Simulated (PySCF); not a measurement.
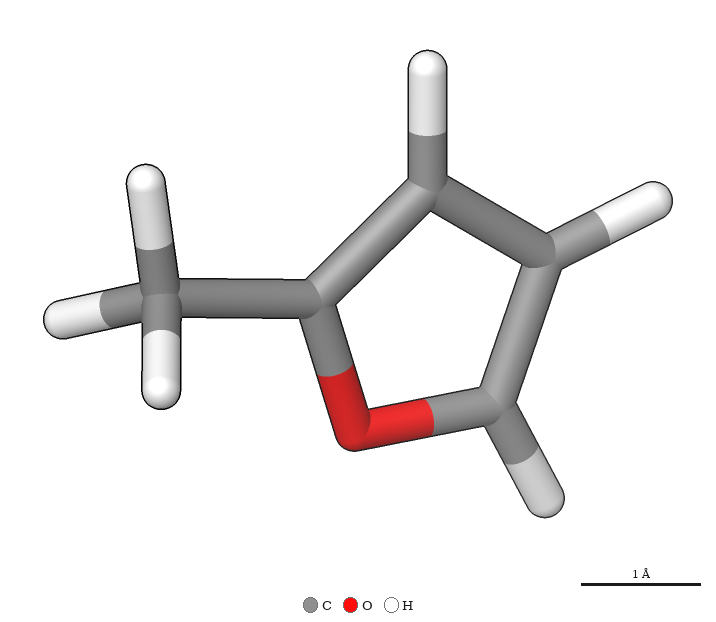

Rendered structure (stick style). Every bond is drawn as one stick, whatever its order.

The geometry was computed by an optimisation with GFN2-xTB. No frequency run is at hand to confirm it as a minimum.

Count the atoms of each element.

C₅H₆O, 12 atoms: 5 carbon, 6 hydrogen and 1 oxygen.

Which point group does it belong to?

Cs.

Write the SMILES.

Cc1ccco1

Count the bonded pairs by element.

6 C–H, 4 C–C, 2 C–O.

The parts below concern this one geometry. Atoms keep their numbers from picture to picture.

## Bond orders

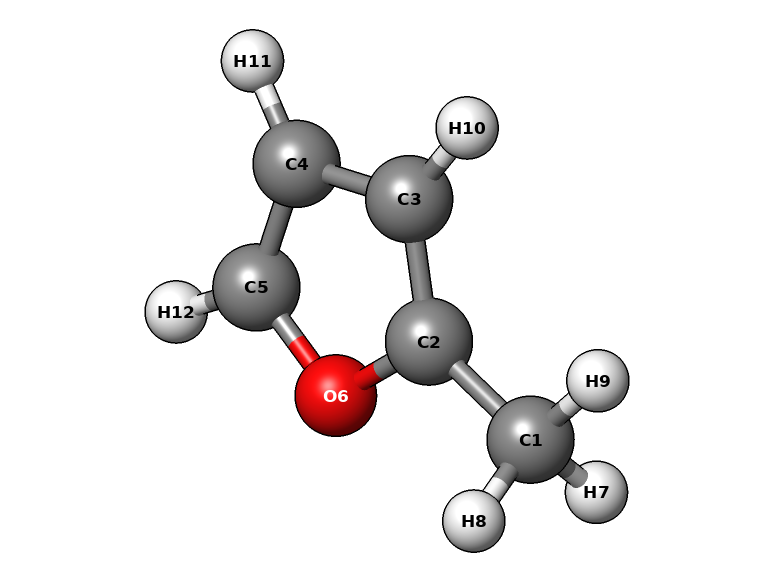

Every bond is drawn as one stick. No frequency run is at hand to confirm it as a minimum. Method: PBE0/pcSseg-1 (PySCF 2.14.0).

List the Mayer bond orders of C1–C2, C1–H7, C1–H9, C2–C3, C2–O6, C3–C4, C3–H10, C4–C5, C4–H11, C5–O6, C5–H12 (one bond of each equivalent set).

| bond | Mayer order | length (Å) |
| --- | --- | --- |
| C1–C2 | 1.08 | 1.487 |
| C1–H7 | 0.94 | 1.089 |
| C1–H9 | 0.96 | 1.086 |
| C2–C3 | 1.57 | 1.363 |
| C2–O6 | 1.05 | 1.351 |
| C3–C4 | 1.26 | 1.418 |
| C3–H10 | 1.00 | 1.071 |
| C4–C5 | 1.62 | 1.358 |
| C4–H11 | 0.99 | 1.071 |
| C5–O6 | 1.08 | 1.346 |
| C5–H12 | 0.99 | 1.072 |

## NMR shielding

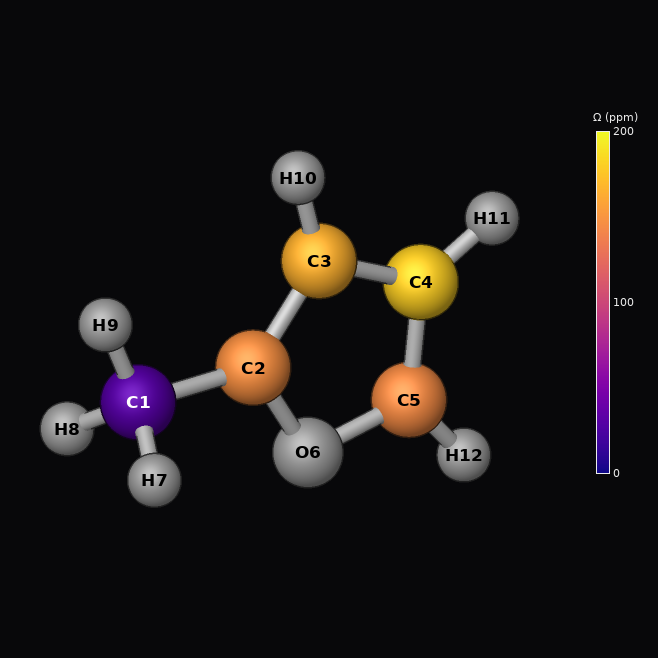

The C atoms are coloured by the span of their shielding tensor. No frequency run is at hand to confirm it as a minimum. Properties computed with GIAO PBE0/pcSseg-1 NMR shielding, non-relativistic, gas phase (PySCF 2.14.0). Principal shieldings σ11 ≤ σ22 ≤ σ33, span Ω = σ33 − σ11, skew κ = 3(σiso − σ22)/Ω.

Give the shielding tensors of the C atoms.

| atom | σ11 | σ22 | σ33 | σiso | Ω | κ |
| --- | --- | --- | --- | --- | --- | --- |
| C1 | 159.4 | 162.6 | 189.4 | 170.5 | 30.0 | 0.79 |
| C2 | −47.6 | 37.6 | 99.7 | 29.9 | 147.3 | −0.16 |
| C3 | −10.4 | 75.6 | 155.0 | 73.4 | 165.4 | −0.04 |
| C4 | −19.4 | 67.5 | 160.9 | 69.7 | 180.3 | 0.04 |
| C5 | −37.5 | 53.5 | 107.2 | 41.1 | 144.7 | −0.26 |

Shieldings and span in ppm.

## Electronic properties

No frequency run is at hand to confirm it as a minimum. Level of theory: PBE0/pcSseg-1, gas phase (PySCF 2.14.0).

What does the calculation give?

- dipole moment: 0.60 D
- HOMO energy (Kohn–Sham orbital): −6.31 eV
- LUMO energy (Kohn–Sham orbital): 0.50 eV
- HOMO–LUMO gap: 6.81 eV

The PBE0/pcSseg-1 NMR shielding run behind this (12 atoms in its input) needed 11 s of wall time on one thread of Intel Xeon at 2.3 GHz, with a peak memory of 0.67 GiB. The host was shared with other jobs, which can slow a run.
